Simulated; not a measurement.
## Single-point calculation of Lu$_{5}$N (part 1 of 3)

The run: single-point calculation of Lu$_{5}$N (slab, 6 atoms in the cell). Method and program: DFT, PBE, plane waves, PAW, spin-polarised.

Some settings of this run were made unusual or wrong on purpose. Figures and captions count atoms from 1; the log counts them from 0 in places.

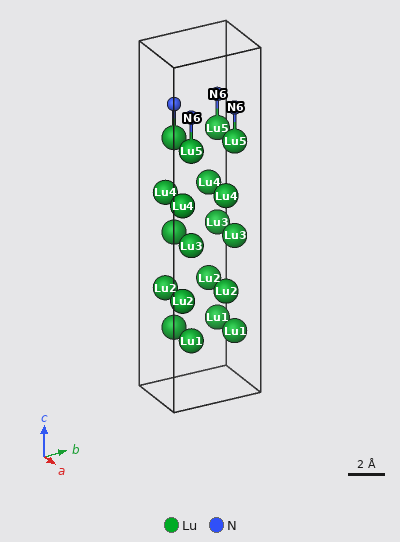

**Figure 1.** The structure as given in the input (ball-and-stick view of the 2 × 2 repeat of the cell, with the vacuum cut short, seen slightly off an axis; atoms are numbered from 1 in the order of the input).

Input:
```yaml
crystal:
  lattice:
    - [3.506686488, 0.0, 0.0]
    - [-1.753343244, 3.0368795817, 0.0]
    - [0.0, 0.0, 29.923246382]
  atoms:
    - { symbol: Lu, position: [0.3333333333, 0.6666666667, 0.284060088] }
    - { symbol: Lu, position: [0.6666666667, 0.3333333333, 0.3753206271] }
    - { symbol: Lu, position: [0.3333333333, 0.6666666667, 0.4672684776] }
    - { symbol: Lu, position: [0.6666666667, 0.3333333333, 0.5590722394] }
    - { symbol: Lu, position: [0.3333333333, 0.6666666667, 0.6489515798] }
    - { symbol: "N", position: [0.3333333333, 0.6666666667, 0.7137107848] }
basis:
  ecutwfc: 420
kpoints:
  mp_grid: { grid: [9, 9, 1] }
hamiltonian:
  xc: pbe
scf:
  occupations: { method: gaussian, width: 0.1 }
  max_iter: 100
output:
  forces: true
  eigenvalues: true
efield:
  axis: 3
  dipole_correction: true
  ramp_width: 0.04
magnetization:
  spin_polarized: true
  initial_magnetization: 1
```

Launch command:
```bash
dft run input.yaml --threads 4 --pin off --max-ram 10240MiB --backend cpu --events-out ev --progress --plain --runs-dir out
```

What the program printed:
```
Engine: dft, aarch64-unknown-linux-gnu
Pseudopotentials: kind: paw
Pseudopotential: Lu, paw, valence charge 25, recommended cutoff 420 eV (normal), Lu.paw
Pseudopotential: N, paw, valence charge 5, recommended cutoff 420 eV (normal), N.paw
Functional definition: PBE
  parameter kappa = 0.804
  parameter beta = 0.06672455060314922
  exchange = pbe_x(kappa = kappa, mu = beta*pi^2/3)
  correlation = pbe_c(beta = beta)
Crystal: 6 atoms, lattice volume = 318.664 Å³
Basis set: ecut = 420 eV, 6191 PW (Γ), exchange–correlation on 48×48×432 points (8 copies of the dense FFT grid, shifted against one another)
Bands: 79, of which v1, the nominal top of the filled ones, is band 65 counted from 1 (64 counted from 0)
Symmetry: 6 space group operations
k-points: 12 of 81 (time reversal used)
Non-local potential: Lu, projectors of the file, l = 0: 3, l = 1: 2, l = 2: 2, l = 3: 3
Non-local potential: N, projectors of the file, l = 0: 2, l = 1: 2, l = 2: 1
PAW form: soft (Blöchl's): semilocal exchange-correlation on the pseudo side does not see the compensation charge
PAW one-centre angular grid: Lu, 590 points (default); XC on 64 Gauss nodes
PAW one-centre angular grid: N, 110 points (default); XC on 64 Gauss nodes
Initial density: superposition of atomic densities (neutral atoms: chi_scale 0, normalization atom)
Starting moments: Σ|m| = 1 μB on 6 of 6 sites
Initial wavefunctions: pseudopotential atomic-orbital guess
Functional: x = pbe(κ = 0.804, μ = 0.2195149727645171), c = pbe(β = 0.06672455060314922)
```

Time and hardware: the run behind this (6 atoms in its input) took 48 s of wall time on 4 threads of Arm Neoverse V2, with a peak memory of 1 GiB. The host was shared, so the time is rough. The program was a development build.
